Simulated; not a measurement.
## Single-point calculation of Cu$_{2}$C

Cu$_{2}$C (slab, 3 atoms in the cell), computed with DFT, PBE, norm-conserving pseudopotentials, the program's default files, scalar-relativistic, no spin polarisation.

It belongs to a series of runs on one base structure; here: norm-conserving files. Figures and captions count atoms from 1; the log counts them from 0 in places.

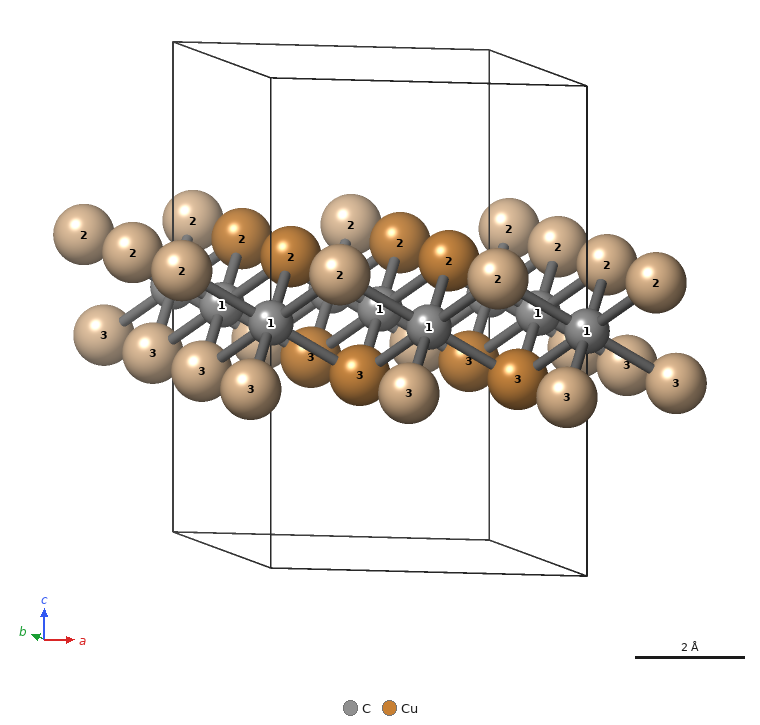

Figure 1. The structure as given in the input (ball-and-stick view of the 2 × 2 repeat of the cell, with the vacuum cut short, seen slightly off an axis; neighbours outside the cell are drawn fainter; atoms are numbered from 1 in the order of the input). An atom can appear more than once, as a periodic image. Near neighbours in the periodic cell (some may lie outside the picture): C has 6 Cu at 2.00 Å; Cu has 3 C at 2.00 Å.

Input
```yaml
crystal:
  lattice:
    - [2.9708993918, 0.0, 0.0]
    - [-1.4854496959, 2.5728743454, 0.0]
    - [0.0, 0.0, 18.0569]
  atoms:
    - { symbol: C, position: [0.0, 0.0, 0.5] }
    - { symbol: Cu, position: [0.3333333333, 0.6666666667, 0.5569553313] }
    - { symbol: Cu, position: [0.6666666667, 0.3333333333, 0.4430446687] }
kpoints:
  mp_grid: { grid: [15, 15, 1] }
scf:
  occupations: { method: fermi_dirac, width: 0.02 }
hamiltonian:
  xc: pbe
  pseudopotentials: { kind: nc }
output:
  forces: true
  stress: true
  eigenvalues: true
efield:
  axis: 3
  amplitude: 0
  dipole_correction: true
```

Launch command:
```bash
dft run input.yaml --threads 1 --pin off --max-ram 3584MiB --backend cpu --events-out ev --progress --plain --runs-dir out
```

Output
```
Engine: dft, x86_64-unknown-linux-gnu
Pseudopotentials: kind: nc
Pseudopotential: C, nc, valence charge 4, recommended cutoff 1115.666836 eV (normal), C.nc.paw
Pseudopotential: Cu, nc, valence charge 19, recommended cutoff 1251.723767 eV (normal), Cu.nc.paw
Functional definition: PBE
  parameter kappa = 0.804
  parameter beta = 0.06672455060314922
  exchange = pbe_x(kappa = kappa, mu = beta*pi^2/3)
  correlation = pbe_c(beta = beta)
Crystal: 3 atoms, lattice volume = 138.022 Å³
Basis set: ecut = 1251.723767 eV, 13947 PW (Γ), exchange–correlation on 72×72×432 points (8 copies of the dense FFT grid, shifted against one another)
Bands: 26, of which v1, the nominal top of the filled ones, is band 21 counted from 1 (20 counted from 0)
Symmetry: 6 space group operations
k-points: 27 of 225 (time reversal used)
Non-local potential: C, projectors of the file, l = 0: 2, l = 1: 2
Non-local potential: Cu, projectors of the file, l = 0: 2, l = 1: 2, l = 2: 2, l = 3: 1
Initial density: superposition of atomic densities (neutral atoms: chi_scale 0, normalization atom)
Initial wavefunctions: pseudopotential atomic-orbital guess
Functional: x = pbe(κ = 0.804, μ = 0.2195149727645171), c = pbe(β = 0.06672455060314922)
SCF iter   1: F=—  HF=-10492.559806 eV  |F-HF|=—  |Δ(HF+E_count)|=         —  Δρ=1.40e-1  dr2=2.66e1  ethr=3.10e-3  p=0.000 e·Å  D=2.09e-13 V/Å  ΔV_dip=-0.00 eV  dr2_dipole=1.10e-7  V_vac-E_F(+/−)=4.34/4.34 eV  ⟨swp⟩=9.3  Hψ=3886  notcnv=0
efield: sawtooth ramp at fractional position 0.9500 (placed from the atoms, in the widest stretch of the axis that holds none; the zero of the levels goes with the place), width 0.1000; the density the first Hamiltonian is built on has a dipole p = 0.000 e·Å; the dipole correction subtracts the counter field D = 2.09e-13 V/Å, which shifts the + side's vacuum level by -0.00 eV against the − side's; the planar-averaged density in the ramp window peaks in size at 1.3e-7 e/Å³
preconditioner: auto → LDOS  [metal: Δε(μ)=0.018 eV  Ē_g=7.620 eV  σ=0.020 eV  W_gap=0.21  n_scr=12 (ndim 8)  ℏωp=16.1 eV  f_vac=0.698  D(μ)=3.47/eV (n_scr^D=12)  β→1.0]
SCF iter   2: F=—  HF=-10488.291161 eV  |F-HF|=—  |Δ(HF+E_count)|=    4.27e0  Δρ=5.61e-2  dr2=4.61e0  ethr=3.10e-3  p=-0.000 e·Å  D=-4.52e-6 V/Å  ΔV_dip=0.00 eV  dr2_dipole=3.01e-7  V_vac-E_F(+/−)=4.36/4.36 eV  ⟨swp⟩=3.6  Hψ=1896  notcnv=0  defer=14
SCF iter   3: F=—  HF=-10487.552887 eV  |F-HF|=—  |Δ(HF+E_count)|=   7.38e-1  Δρ=1.57e-2  dr2=4.04e-1  ethr=3.10e-3  p=0.000 e·Å  D=1.17e-4 V/Å  ΔV_dip=-0.00 eV  dr2_dipole=5.99e-7  V_vac-E_F(+/−)=3.57/3.57 eV  ⟨swp⟩=3.2  Hψ=1470  notcnv=0  defer=15
SCF iter   4: F=—  HF=-10487.486327 eV  |F-HF|=—  |Δ(HF+E_count)|=   6.66e-2  Δρ=4.22e-3  dr2=2.03e-2  ethr=9.62e-4  p=0.000 e·Å  D=1.60e-5 V/Å  ΔV_dip=-0.00 eV  dr2_dipole=3.94e-8  V_vac-E_F(+/−)=4.10/4.10 eV  ⟨swp⟩=2.8  Hψ=1085  notcnv=0  defer=18
SCF iter   5: F=—  HF=-10487.484732 eV  |F-HF|=—  |Δ(HF+E_count)|=   1.59e-3  Δρ=8.70e-4  dr2=4.70e-4  ethr=4.84e-5  p=-0.000 e·Å  D=-6.31e-6 V/Å  ΔV_dip=0.00 eV  dr2_dipole=3.05e-9  V_vac-E_F(+/−)=4.19/4.19 eV  ⟨swp⟩=4.3  Hψ=1337  notcnv=0  defer=18
SCF iter   6: F=—  HF=-10487.484687 eV  |F-HF|=—  |Δ(HF+E_count)|=   4.48e-5  Δρ=1.23e-4  dr2=3.65e-5  ethr=1.12e-6  p=-0.000 e·Å  D=-5.85e-6 V/Å  ΔV_dip=0.00 eV  dr2_dipole=9.10e-11  V_vac-E_F(+/−)=4.19/4.19 eV  ⟨swp⟩=3.6  Hψ=1543  notcnv=0  defer=19
SCF iter   7: F=—  HF=-10487.484706 eV  |F-HF|=—  |Δ(HF+E_count)|=   1.84e-5  Δρ=3.61e-5  dr2=1.95e-6  ethr=8.70e-8  p=-0.000 e·Å  D=-3.74e-6 V/Å  ΔV_dip=0.00 eV  dr2_dipole=4.54e-9  V_vac-E_F(+/−)=4.19/4.19 eV  ⟨swp⟩=2.9  Hψ=1145  notcnv=0  defer=18
SCF iter   8: F=—  HF=-10487.484707 eV  |F-HF|=—  |Δ(HF+E_count)|=   8.16e-7  Δρ=1.13e-5  dr2=1.81e-7  ethr=4.64e-9  p=-0.000 e·Å  D=-4.99e-6 V/Å  ΔV_dip=0.00 eV  dr2_dipole=2.53e-9  V_vac-E_F(+/−)=4.19/4.19 eV  ⟨swp⟩=2.5  Hψ=1054  notcnv=0  defer=18
SCF iter   9: F=-10487.484707 eV  HF=-10487.484707 eV  |F-HF|=4.52e-8  |Δ(HF+E_count)|=   4.03e-8  Δρ=6.90e-6  dr2=5.71e-8  ethr=2.38e-10  p=-0.000 e·Å  D=-2.12e-6 V/Å  ΔV_dip=0.00 eV  dr2_dipole=2.41e-9  V_vac-E_F(+/−)=4.20/4.20 eV  ⟨swp⟩=12.9  Hψ=3704  notcnv=0
SCF 1 converged in 9 iterations: F = -10487.484707 eV  dr2 = 5.71e-8
```

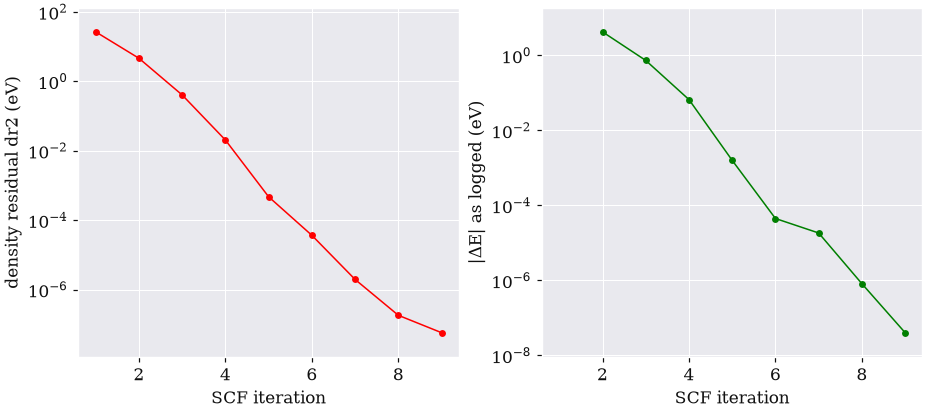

Figure 2. Convergence of the self-consistent field: density residual dr2 and size of the energy change against the SCF iteration. The residual falls at every step.

```
SCF converged after 9 iterations
Free energy (F): -10487.484707 eV
Harris-Foulkes:  -10487.484707 eV  (|F-HF|=4.52e-8)
Internal energy: -10487.482612 eV  (E = F + TS)
E sigma→0 (E₀):  -10487.483659 eV
Entropy (-TS):   -0.002095 eV (-0.698 meV/atom)
Fermi energy:    0.377251 eV
Dipole field:    D = 0.000077 V/Å  (p = 0.000059 e·Å, saw-weighted, corrected)
Work function:   Φ+ = 4.1945 eV   Φ− = 4.1959 eV
Levels:          The Fermi level and band energies are counted from a zero that moves with the ramp; work functions are not
--- Per-component energies (eV) ---
  E_band       = -1393.194160
  E_kinetic    = 4850.902052
  E_local      = -49649.656805  (includes V_loc(G=0)·N_el)
  E_nonlocal   = -1828.264137
  E_hartree    = 23303.253680
  E_xc         = -1325.030097
  E_vxc        = -1372.699230  (∫ρ·V_xc dr)
  E_efield     = 0.000000  (sawtooth field / dipole correction)
  E_vefield    = 0.000000  (∫n·V_field dr)
  E_ewald      = 14161.312695
  E_smearing   = -0.002095  (= −TS)
  E_closure    = 0.000000  (closes the sum)
  Σ components = -10487.484707   (vs F -10487.484707, Δ=0.00e0)
--- Forces (eV/Å), atoms counted from 1 ---
  atom   1  C      0.00000000     0.00000000     0.00013587
  atom   2  Cu     0.00000000    -0.00000000     0.01730763
  atom   3  Cu     0.00000000     0.00000000    -0.01756575
  max |Σ_I F_I| component: 1.22e-4 eV/Å
--- Stress (GPa, compression-positive) ---
        0.039183       0.000000       0.000000
        0.000000       0.039183      -0.000000
        0.000000      -0.000000       0.041644
  P = ⅓ Tr σ = 0.0400 GPa (0.400 kbar)
--- Band table (eV; the first three rows and the last of 27) ---
  k-point 0: bands = ["-112.8804", "-112.8768", "-70.2621", "-70.2621", "-70.2615", "-70.2554", "-70.2554", "-70.2324", "-13.2976", "-6.4695", "-4.6140", "-4.6140", "-3.2465", "-3.2465", "-3.0065", "-2.9065", "-2.9065", "-2.4310", "-2.4310", "-2.2151", "-0.5816", "2.5364", "3.0141", "3.0141", "4.2631", "4.8945"]
  k-point 1: bands = ["-112.8803", "-112.8768", "-70.2627", "-70.2623", "-70.2619", "-70.2554", "-70.2553", "-70.2325", "-13.2264", "-6.3869", "-4.6956", "-4.6090", "-3.2811", "-3.2276", "-3.0094", "-2.9397", "-2.9030", "-2.4539", "-2.4240", "-2.1672", "-0.4288", "2.6037", "2.7760", "2.9384", "4.3656", "4.9878"]
  k-point 2: bands = ["-112.8801", "-112.8767", "-70.2647", "-70.2630", "-70.2630", "-70.2556", "-70.2547", "-70.2329", "-13.0167", "-6.1485", "-4.9244", "-4.5988", "-3.3694", "-3.1756", "-3.0216", "-3.0151", "-2.8812", "-2.4995", "-2.4072", "-2.0451", "-0.0054", "2.1342", "2.7278", "2.8320", "4.6709", "5.2648"]
  k-point 26: bands = ["-112.8777", "-112.8774", "-70.2744", "-70.2715", "-70.2713", "-70.2624", "-70.2418", "-70.2416", "-10.6576", "-5.9382", "-5.9381", "-4.4051", "-3.2702", "-3.2527", "-3.2526", "-2.6702", "-2.4980", "-2.4979", "-1.3979", "-1.3978", "-1.2677", "0.3949", "4.6209", "4.6209", "7.3406", "7.3406"]
```

Summary

```json
{"quantity": "outcome", "value": "converged"}
{"quantity": "electrons treated", "value": "42"}
{"quantity": "free energy", "value": "−10487.4847 eV"}
{"quantity": "Fermi energy", "value": "0.377 eV"}
{"quantity": "largest force (length of the vector)", "value": "0.018 eV/Å"}
{"quantity": "hardware", "value": "1 thread of Intel Xeon (Granite Rapids), 32 GiB of memory available, shared host"}
{"quantity": "wall time", "value": "25 s"}
{"quantity": "peak memory", "value": "0.7 GiB"}
```
